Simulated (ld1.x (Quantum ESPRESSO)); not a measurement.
# Phosphorus: generating and testing a TM potential

Task: generate the file, and judge it by its errors in other configurations, its logarithmic derivatives, its ghosts and its cutoff.

Program: ld1.x (Quantum ESPRESSO) 7.5. Reference atom: PBE, scalar-relativistic, spherical and spin-unpolarised. All values are calculated.

**1. The atom and the settings**

Typed settings, in words:

```json
{
  "element": "phosphorus (P, Z = 15)",
  "type": "norm-conserving Troullier–Martins (Kleinman–Bylander form)",
  "frozen core": "[He]",
  "valence charge": "13",
  "reference configuration": "2s2 2p6 3s2 3p3",
  "partial waves": "2s (bound): rc 0.80 bohr; 2p (bound): rc 0.60 bohr; 3d channel at 0.35 Ry: rc 0.65 bohr",
  "occupied shells without a wave": "3p, 3s",
  "local potential": "all-electron potential smoothed inside 0.75 bohr (lloc = -1)",
  "core correction": "a·sin(br)/r model core inside 0.40 bohr"
}
```

**2. Generation**

The input, P.in:

```
 &input
   title='P', zed=15., rel=1, dft='PBE', iswitch=3,
   config='[Ne] 3s2 3p3 3d-2',
   nld=3, rlderiv=0.90, eminld=-15.0, emaxld=5.0, deld=0.04
 /
 &inputp
   pseudotype=2, tm=.true., lloc=-1, rcloc=0.75,
   nlcc=.true., rcore=0.40,
   file_pseudopw='P.UPF', file_wfcaegen='ae.wfc', file_wfcncgen='nc.wfc', file_beta='beta', file_chi='chi'
 /
3
2S  1  0   2.00   0.00  0.80  0.80  0.0
2P  2  1   6.00   0.00  0.60  0.60  0.0
3D  3  2  -2.00   0.35  0.65  0.65  0.0
 &test
   configts(1)='2s2 2p6 3s2 3p3'
 /
```

On the command line:

```bash
$ ld1.x < P.in > P.out
```

The output, P.out (without the banner and most projector matrices):

```text
     Program LD1 v.7.5
     --------------------------- All-electron run ----------------------------

     P
     scalar relativistic calculation

     atomic number is 15.00
     dft =PBE   lsd =0 sic =0 latt =0  beta=0.20 tr2=1.0E-14
     Exchange-correlation= PBE
                           (   1   4   3   4   0   0   0)
     mesh =1147 r(mesh) = 101.18493 a.u. xmin = -7.00 dx = 0.01250
     1 Ry =  13.60569312 eV, c = 137.03599908

     n l     nl                  e(Ry)          e(Ha)          e(eV)
     1 0     1S 1( 2.00)      -153.1838       -76.5919     -2084.1715
     2 0     2S 1( 2.00)       -12.7881        -6.3941      -173.9915
     2 1     2P 1( 6.00)        -9.1501        -4.5751      -124.4937
     3 0     3S 1( 2.00)        -1.0267        -0.5134       -13.9693
     3 1     3P 1( 3.00)        -0.4047        -0.2024        -5.5068

     final scf error:  5.1E-15 reached in  24 iterations

     Etot =    -683.805637 Ry,    -341.902819 Ha,   -9303.649656 eV

     Ekin =     685.944791 Ry,     342.972395 Ha,    9332.754320 eV
     Encl =   -1630.856241 Ry,    -815.428120 Ha,  -22188.929539 eV
     Eh   =     307.091979 Ry,     153.545990 Ha,    4178.199232 eV
     Exc  =     -45.986166 Ry,     -22.993083 Ha,    -625.673668 eV

     normalization and overlap integrals

     s(1S/1S) =  1.000000  <r> =   0.1036  <r2> =    0.0144  r(max) =   0.0675
     s(2S/2S) =  1.000000  <r> =   0.5197  <r2> =    0.3221  r(max) =   0.4187
     s(2P/2P) =  1.000000  <r> =   0.4853  <r2> =    0.2957  r(max) =   0.3559
     s(3S/3S) =  1.000000  <r> =   1.8959  <r2> =    4.1855  r(max) =   1.5753
     s(3P/3P) =  1.000000  <r> =   2.3728  <r2> =    6.7870  r(max) =   1.8302

     ------------------------ End of All-electron run ------------------------

     --------------------- Generating NC pseudopotential ---------------------

      Generating local potential from pseudized AE potential:
      Matching radius rcloc =   0.7500

      Local pseudo, rcloc= 0.753 Estimated cut-off energy=    42.04 Ry

      Computing core charge for nlcc:

       r > 0.40 : true rho core
       r < 0.40 : rho core = a sin(br)/r    a=   2.02  b=   6.22

      Integrated core pseudo-charge :   5.02

      Wfc   2S  rcut= 0.792  Using Troullier-Martins method

      Wfc   2P  rcut= 0.602  Using Troullier-Martins method

      Wfc   3D  rcut= 0.649  Using Troullier-Martins method

     ------------------- End of pseudopotential generation -------------------

     [... the all-electron block is printed once more ...]


     Computing logarithmic derivative in   0.90323
     Computing logarithmic derivative in   0.90323
     Computing the partial wave expansion
     R is outside the sphere for l=    0 j= 0.00
     R is outside the sphere for l=    1 j= 0.00
     R is outside the sphere for l=    2 j= 0.00

     ---------------------- Testing the pseudopotential ----------------------

     P
     scalar relativistic calculation

     atomic number is 15.00   valence charge is 13.00
     dft =PBE   lsd =0 sic =0 latt =0  beta=0.20 tr2=1.0E-14
     mesh =1147 r(mesh) = 101.18493 xmin = -7.00 dx = 0.01250

     n l     nl             e AE (Ry)        e PS (Ry)    De AE-PS (Ry)
     1 0     2S   1( 2.00)      -12.78814      -12.78816        0.00002
     2 1     2P   1( 6.00)       -9.15012       -9.15038        0.00026
     2 0     3S   1( 2.00)       -1.02672       -1.01463       -0.01210  !
     3 1     3P   1( 3.00)       -0.40475       -0.39736       -0.00739  !

     eps = 5.6E-15  iter = 21

     Etot =    -683.805637 Ry,    -341.902819 Ha,   -9303.649656 eV
     Etotps =  -253.655567 Ry,    -126.827783 Ha,   -3451.159800 eV

     Ekin =     188.372491 Ry,      94.186245 Ha,    2562.938305 eV
     Encl =    -503.465109 Ry,    -251.732554 Ha,   -6849.991767 eV
     Ehrt =     173.790278 Ry,      86.895139 Ha,    2364.537184 eV
     Ecxc =     -30.875305 Ry,     -15.437653 Ha,    -420.079931 eV
     (Ecc =      -3.102241 Ry,      -1.551121 Ha,     -42.208142 eV)
     Epseu=     -81.477921 Ry,     -40.738961 Ha,   -1108.563592 eV

     ---------------------- End of pseudopotential test ----------------------
```

It took 1.3 s on 1 thread of Neoverse-V1, shared host. (Generation and the later configuration tests together.)

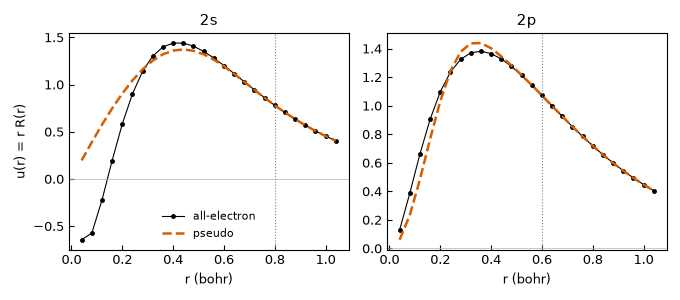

All-electron and pseudo partial waves (2s, 2p), with the matching radii dotted. The curves join 26 sampled radii.

**3. Configuration tests**

The input, P.test.in:

```
 &input
   title='P', zed=15., rel=1, dft='PBE', iswitch=2,
   config='[Ne] 3s2 3p3 3d-2'
 /
 &test
   file_pseudo='P.UPF', nconf=8,
   configts(1)='2s2 2p6 3s2 3p3',
   configts(2)='2s2 2p6 3s2 3p2',
   configts(3)='2s2 2p6 3s2 3p1',
   configts(4)='2s2 2p6 3s2 3p0',
   configts(5)='2s2 2p6 3s1 3p3',
   configts(6)='2s2 2p6 3s2 3p3.3',
   configts(7)='2s2 2p6 3s1 3p0',
   configts(8)='2s1 2p6 3s2 3p3'
 /
```

On the command line:

```bash
$ ld1.x < P.test.in > P.test.out
```

P.test.out, the pseudopotential blocks:

```text
     ---------------------- Testing the pseudopotential ----------------------

     P
     scalar relativistic calculation

     atomic number is 15.00   valence charge is 13.00
     dft =PBE   lsd =0 sic =0 latt =0  beta=0.20 tr2=1.0E-14
     mesh =1147 r(mesh) = 101.18493 xmin = -7.00 dx = 0.01250

     n l     nl             e AE (Ry)        e PS (Ry)    De AE-PS (Ry)
     1 0     2S   1( 2.00)      -12.78814      -12.78816        0.00002
     2 1     2P   1( 6.00)       -9.15012       -9.15038        0.00026
     2 0     3S   1( 2.00)       -1.02672       -1.01463       -0.01210  !
     3 1     3P   1( 3.00)       -0.40475       -0.39736       -0.00739  !

     eps = 5.6E-15  iter = 21

     Etot =    -683.805637 Ry,    -341.902819 Ha,   -9303.649656 eV
     Etotps =  -253.655567 Ry,    -126.827783 Ha,   -3451.159800 eV

     Ekin =     188.372491 Ry,      94.186245 Ha,    2562.938305 eV
     Encl =    -503.465109 Ry,    -251.732554 Ha,   -6849.991767 eV
     Ehrt =     173.790278 Ry,      86.895139 Ha,    2364.537184 eV
     Ecxc =     -30.875305 Ry,     -15.437653 Ha,    -420.079931 eV
     (Ecc =      -3.102241 Ry,      -1.551121 Ha,     -42.208142 eV)
     Epseu=     -81.477921 Ry,     -40.738961 Ha,   -1108.563592 eV

     ---------------------- End of pseudopotential test ----------------------

     ---------------------- Testing the pseudopotential ----------------------

     P
     [...]
     n l     nl             e AE (Ry)        e PS (Ry)    De AE-PS (Ry)
     1 0     2S   1( 2.00)      -13.56972      -13.57357        0.00385
     2 1     2P   1( 6.00)       -9.93320       -9.93643        0.00323
     2 0     3S   1( 2.00)       -1.71157       -1.71092       -0.00065
     3 1     3P   1( 2.00)       -1.04479       -1.05116        0.00637  !

     eps = 8.8E-15  iter = 19

     Etot =    -683.090526 Ry,    -341.545263 Ha,   -9293.920070 eV
     Etotps =  -252.941415 Ry,    -126.470708 Ha,   -3441.443273 eV
     dEtot_ae =       0.715111 Ry
     dEtot_ps =       0.714152 Ry,   Delta E=       0.000960 Ry

     [...]
     ---------------------- End of pseudopotential test ----------------------

     ---------------------- Testing the pseudopotential ----------------------

     P
     [...]
     n l     nl             e AE (Ry)        e PS (Ry)    De AE-PS (Ry)
     1 0     2S   1( 2.00)      -14.51792      -14.52108        0.00316
     2 1     2P   1( 6.00)      -10.88440      -10.88527        0.00087
     2 0     3S   1( 2.00)       -2.49572       -2.51314        0.01741  !
     3 1     3P   1( 1.00)       -1.78418       -1.81098        0.02680  !

     eps = 1.2E-15  iter = 19

     Etot =    -681.683247 Ry,    -340.841624 Ha,   -9274.773072 eV
     Etotps =  -251.518133 Ry,    -125.759067 Ha,   -3422.078535 eV
     dEtot_ae =       2.122390 Ry
     dEtot_ps =       2.137434 Ry,   Delta E=      -0.015044 Ry

     [...]
     ---------------------- End of pseudopotential test ----------------------

     ---------------------- Testing the pseudopotential ----------------------

     P
     [...]
     n l     nl             e AE (Ry)        e PS (Ry)    De AE-PS (Ry)
     1 0     2S   1( 2.00)      -15.61064      -15.60692       -0.00372
     2 1     2P   1( 6.00)      -11.98189      -11.97322       -0.00867  !
     2 0     3S   1( 2.00)       -3.35247       -3.39904        0.04657  !
     3 1     3P   1( 0.00)       -2.59815       -2.65656        0.05841  !

     eps = 5.2E-15  iter = 19

     Etot =    -679.497469 Ry,    -339.748735 Ha,   -9245.034047 eV
     Etotps =  -249.290899 Ry,    -124.645450 Ha,   -3391.775476 eV
     dEtot_ae =       4.308168 Ry
     dEtot_ps =       4.364667 Ry,   Delta E=      -0.056500 Ry

     [...]
     ---------------------- End of pseudopotential test ----------------------

     ---------------------- Testing the pseudopotential ----------------------

     P
     [...]
     n l     nl             e AE (Ry)        e PS (Ry)    De AE-PS (Ry)
     1 0     2S   1( 2.00)      -13.67887      -13.67923        0.00036
     2 1     2P   1( 6.00)      -10.04133      -10.04281        0.00148
     2 0     3S   1( 1.00)       -1.76236       -1.76109       -0.00127
     3 1     3P   1( 3.00)       -1.08858       -1.09269        0.00411

     eps = 4.8E-15  iter = 17

     Etot =    -682.420191 Ry,    -341.210095 Ha,   -9284.799698 eV
     Etotps =  -252.277265 Ry,    -126.138632 Ha,   -3432.407049 eV
     dEtot_ae =       1.385446 Ry
     dEtot_ps =       1.378302 Ry,   Delta E=       0.007145 Ry

     [...]
     ---------------------- End of pseudopotential test ----------------------

     ---------------------- Testing the pseudopotential ----------------------

     P
     [...]
     n l     nl             e AE (Ry)        e PS (Ry)    De AE-PS (Ry)
     1 0     2S   1( 2.00)      -12.59243      -12.59095       -0.00148
     2 1     2P   1( 6.00)       -8.95421       -8.95309       -0.00112
     2 0     3S   1( 2.00)       -0.84720       -0.83289       -0.01431  !
     3 1     3P   1( 3.30)       -0.23793       -0.22768       -0.01025  !

     eps = 8.4E-16  iter = 16

     Etot =    -683.901688 Ry,    -341.950844 Ha,   -9304.956491 eV
     Etotps =  -253.748958 Ry,    -126.874479 Ha,   -3452.430449 eV
     dEtot_ae =      -0.096051 Ry
     dEtot_ps =      -0.093391 Ry,   Delta E=      -0.002660 Ry

     [...]
     ---------------------- End of pseudopotential test ----------------------

     ---------------------- Testing the pseudopotential ----------------------

     P
     [...]
     n l     nl             e AE (Ry)        e PS (Ry)    De AE-PS (Ry)
     1 0     2S   1( 2.00)      -16.91264      -16.89892       -0.01373  !
     2 1     2P   1( 6.00)      -13.28883      -13.26904       -0.01980  !
     2 0     3S   1( 1.00)       -4.29705       -4.39276        0.09571  !
     3 1     3P   1( 0.00)       -3.50109       -3.61001        0.10893  !

     eps = 2.0E-15  iter = 21

     Etot =    -675.675139 Ry,    -337.837569 Ha,   -9193.028591 eV
     Etotps =  -245.399376 Ry,    -122.699688 Ha,   -3338.828606 eV
     dEtot_ae =       8.130498 Ry
     dEtot_ps =       8.256191 Ry,   Delta E=      -0.125692 Ry

     [...]
     ---------------------- End of pseudopotential test ----------------------

     ---------------------- Testing the pseudopotential ----------------------

     P
     [...]
     n l     nl             e AE (Ry)        e PS (Ry)    De AE-PS (Ry)
     1 0     2S   1( 1.00)      -14.97309      -15.05138        0.07828  !
     2 1     2P   1( 6.00)      -11.41179      -11.48468        0.07289  !
     2 0     3S   1( 2.00)       -1.94309       -1.92976       -0.01334  !
     3 1     3P   1( 3.00)       -1.21730       -1.21008       -0.00722  !

     eps = 2.8E-15  iter = 26

     Etot =    -669.946878 Ry,    -334.973439 Ha,   -9115.091633 eV
     Etotps =  -239.756549 Ry,    -119.878274 Ha,   -3262.054029 eV
     dEtot_ae =      13.858759 Ry
     dEtot_ps =      13.899018 Ry,   Delta E=      -0.040259 Ry

     [...]
     ---------------------- End of pseudopotential test ----------------------
```

Excitation and ionisation energies from 2s2 2p6 3s2 3p3, with the error of the potential.

| valence configuration | charge | ΔE all-electron (eV) | error AE − PS (meV) |
| --- | --- | --- | --- |
| 2s2 2p6 3s2 3p2 | +1 | 9.730 | +13 |
| 2s2 2p6 3s2 3p1 | +2 | 28.877 | -205 |
| 2s2 2p6 3s2 3p0 | +3 | 58.616 | -769 |
| 2s2 2p6 3s1 3p3 | +1 | 18.850 | +97 |
| 2s2 2p6 3s2 3p3.3 | -0.3 | -1.307 | -36 |
| 2s2 2p6 3s1 3p0 | +4 | 110.621 | -1710 |
| 2s1 2p6 3s2 3p3 | +1 | 188.558 | -548 |

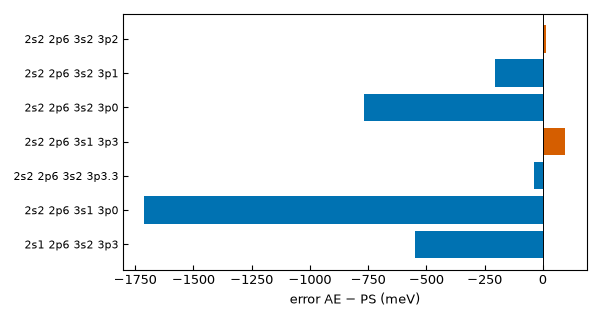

Error of the potential in each test configuration.

**4. Logarithmic derivatives**

Taken from the files of the generation run. The phase is arctan(r·u′/u) with u = r·R, unwrapped, with energies in Ry. A pole is an energy at which the radial function vanishes at the test radius. The pseudo phase is shifted by a multiple of π to meet the all-electron one at the reference energy. Levels narrower than the energy grid can be missing from the poles. The last column is the largest difference on the grid between −1 and +1 Ry.

| channel | radius (bohr) | reference (Ry) | poles AE | poles PS | window around the reference with phases within 0.05 rad (Ry) | largest difference near zero (rad) |
| --- | --- | --- | --- | --- | --- | --- |
| s | 0.90 | -12.79 | -10.27 | -10.26 | the whole range | 0.010 |
| p | 0.90 | -9.15 | -7.12 | -7.11 | the whole range | 0.011 |
| d | 0.90 | 0.35 | none | none | the whole range | 0.000 |

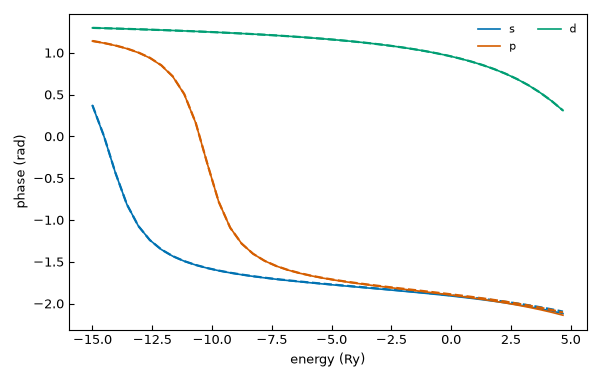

All-electron (solid) and pseudo (dashed) phases against energy.

**5. Cutoff and ghost test in a Bessel basis**

A separate test, outside the generator: the pseudo-atom's Hamiltonian at the reference potential is diagonalised in spherical Bessel functions j_l(qr) that vanish at 20 bohr, with q² up to the cutoff.

All-electron valence levels (Ry): 2s -12.7881, 3s -1.0267, 2p -9.1501, 3p -0.4047. The lowest levels of each channel (Ry) by cutoff; the last column sums, over occupied levels, occupation times the distance from the level at 400 Ry. A positive value at high cutoff is not a bound level.

```
cutoff (Ry)      s #1     s #2     p #1     p #2    d #1    f #1  Σ f·Δε (mRy)
          8   -7.6805  -0.4288  -1.1798   0.0053  0.0641  0.1143       60404.5
         15  -10.1190  -0.6801  -2.0124  -0.0203  0.0639  0.1143       49952.4
         25  -11.8487  -0.8851  -2.8790  -0.0535  0.0638  0.1143       40783.4
         40  -12.6552  -0.9942  -3.8573  -0.0987  0.0637  0.1143       32946.8
         55  -12.7646  -1.0107  -4.6811  -0.1421  0.0637  0.1143       27622.0
         90  -12.7740  -1.0122  -6.1595  -0.2278  0.0636  0.1143       18473.1
        120  -12.7823  -1.0137  -7.2270  -0.2907  0.0636  0.1143       11859.4
        180  -12.7878  -1.0146  -8.4413  -0.3595  0.0636  0.1143        4354.7
        260  -12.7881  -1.0146  -9.0481  -0.3922  0.0636  0.1143         615.3
        400  -12.7882  -1.0146  -9.1480  -0.3972  0.0636  0.1143           0.0
```

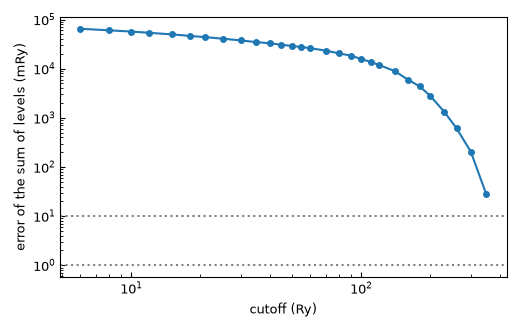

Occupation-weighted error of the valence levels against the cutoff; the dotted lines mark 10 and 1 mRy.

The sum stays within 10 mRy only somewhere over 300 Ry and within 1 mRy only somewhere over 300 Ry. The sum leaves out empty levels, which can need more. Ghost test: no level below the all-electron spectrum of its channel (s, p, d, f tested).

**6. Summary of results**

| quantity | value |
| --- | --- |
| cutoffs for 10 and 1 mRy, occupied levels | over 300 Ry and over 300 Ry |
| bound ghosts | none found |
| largest miss of a reference level | 165 meV (3s) |
| largest test error (AE − PS) | -1710 meV, for 2s2 2p6 3s1 3p0 |
| largest phase difference near zero energy, channels read | 0.011 rad |

In words: Already in the reference configuration the 3s level is off by 165 meV; it has no partial wave or projector of its own. The worst unpolarised test, 2s2 2p6 3s1 3p0, is off by 1710 meV on 110.6 eV; by total energies transferability rates as poor. That test lies far up in energy; among those under 40 eV, nearer to bonding, the largest error is 205 meV. The potential is very hard: the looser tolerance needs over 300 Ry. The Bessel-basis test finds no level below the valence levels. Near zero energy the phases of the channels with partial waves agree within 0.011 rad.
